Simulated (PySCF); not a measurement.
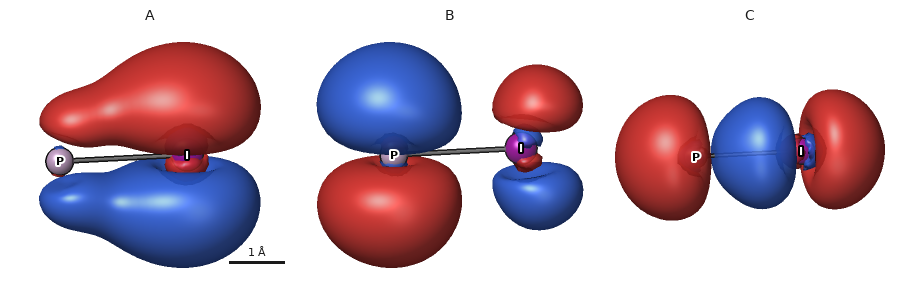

The picture shows: PI (triplet). Three frontier β-spin orbitals, each drawn at the value that holds 80 % of its norm (red and blue are the two phases), in no order; of a degenerate pair one member is drawn.

Level of theory: PBE0/x2c-SVPall, spin-free X2C-1e, Gaussian nucleus, at a bond length of 2.401 Å in PySCF 2.14.0.

Question: Name the orbitals and rank them from lowest to highest energy.

Answer: Orbital C: σ, occupied in this spin, −9.13 eV; shared between the atoms (P 50 %, I 50 %).
Orbital A: π, occupied in this spin, −8.21 eV; mainly on I (90 %).
Orbital B: π, empty in this spin, −2.89 eV; mainly on P (90 %).
